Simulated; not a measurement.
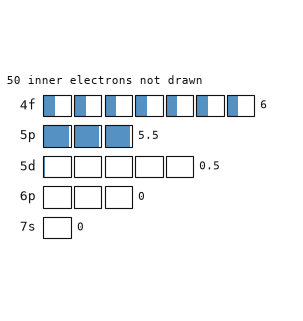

Fig. 1: The outer shells as the input fills them: a box for each of the 2l + 1 orbitals, shaded by the share of the shell that is filled, with the electron count at the right.

**Run report: Sm, atomic calculation**

Atomic samarium (Sm) in the configuration [Kr] 4d10 4f6 5s2 5p5.5 5d0.5 6s2. Computed at this level: scalar-relativistic Kohn-Sham, LDA (Slater exchange, VWN5 correlation), spin-unpolarised, spherical densities, point nucleus (the in-house radial solver).

**The input**
```
Z 62
configuration [Kr] 4d10 4f6 5s2 5p5.5 6s2 5d0.5 6p0 7s0
relativity scalar-relativistic
functional lda,vwn5
spin unpolarised
nucleus point
c 137.035999084
```

Energies in input and log are in hartree, lengths in bohr.

**Output**
```
1s      1   2.0000       -1713.86210536
2s      1   2.0000        -280.14504938
2p      1   6.0000        -250.01682218
3s      1   2.0000         -61.39653607
3p      1   6.0000         -51.97812530
3d      1  10.0000         -39.19838118
4s      1   2.0000         -12.22224199
4p      1   6.0000          -9.12552064
4d      1  10.0000          -4.78050401
4f      1   6.0000          -0.14709897
5s      1   2.0000          -1.64151678
5p      1   5.5000          -0.89831004
6s      1   2.0000          -0.14544515
5d      1   0.5000          -0.08654661
6p      1   0.0000          -0.04938753
7s      1   0.0000          -0.00328757
Etot -10419.623309414612
Ekin 11135.99475250973
Encl -25370.569182246127
Eh 4042.9185421895518
Exc -227.96742186776834
err 1.693908675838432e-09
it 14
```

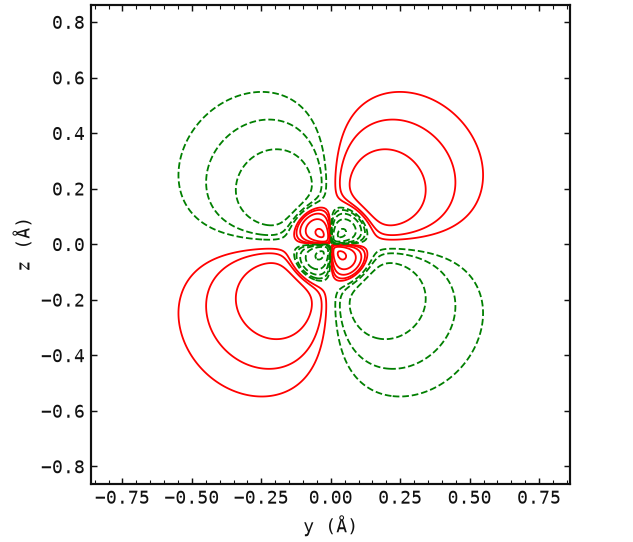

Fig. 2: The 4d(yz) orbital. In the yz plane through the nucleus, contours of ψ are drawn, solid for positive and dashed for negative values, each about twice the one before. (1 bohr = 0.529 Å.) The radial function comes from the spherical calculation and is multiplied by a real spherical harmonic; the overall sign is chosen so that the largest lobe of P(r) is positive; at the scalar-relativistic level it is the large component. It has the nodal planes xy and xz and 1 radial node, at r = 0.279 bohr. The outermost maximum of P² lies at 0.587 bohr, ⟨r⟩ = 0.671 bohr, 90 % of the charge lies within 1.01 bohr, and the eigenvalue is −130.1 eV, with 10 electrons in the shell.

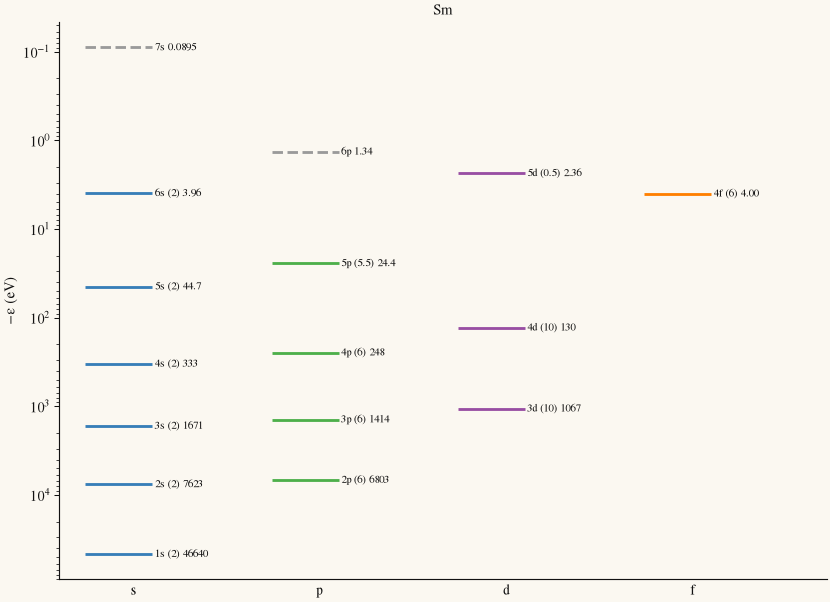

Fig. 3: The occupied levels and a few empty ones, on a logarithmic scale of binding energy, are drawn (occupations in brackets, empty levels dashed). The highest occupied level is 5d at −2.36 eV. The highest 3 occupied levels, from the top down, are 5d (−2.36 eV), 6s (−3.96 eV), 4f (−4.00 eV). The lowest empty level drawn is 6p at −1.34 eV. The open 4f and 5p shells lie under a filled one.

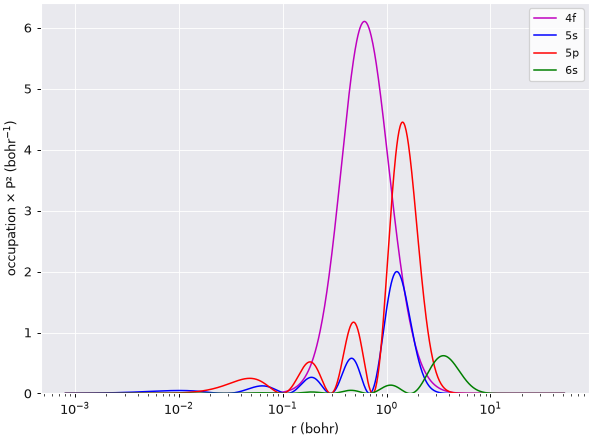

Fig. 4: The radial probability densities P² of 4f, 6s, 5s and 5p, each times its occupation. 4f: outer maximum at 0.613 bohr, ⟨r⟩ = 0.998 bohr, 0 nodes, eigenvalue −4.00 eV; 5s: outer maximum at 1.26 bohr, ⟨r⟩ = 1.40 bohr, 4 nodes, eigenvalue −44.7 eV; 5p: outer maximum at 1.43 bohr, ⟨r⟩ = 1.65 bohr, 3 nodes, eigenvalue −24.4 eV; 6s: outer maximum at 3.53 bohr, ⟨r⟩ = 4.16 bohr, 5 nodes, eigenvalue −3.96 eV.

**Summary**

- outcome: converged
- total energy: −10419.6233 hartree
- kinetic energy: 11135.9948 hartree
- electron–nucleus energy: −25370.5692 hartree
- Hartree energy: 4042.9185 hartree
- exchange–correlation energy: −227.967422 hartree
- radius at density 0.001 e/bohr³: 5.29 bohr
- SCF iterations: 14
- hardware: 1 CPU thread, shared host

The run behind this took 0.15 s on one thread (processor not recorded).
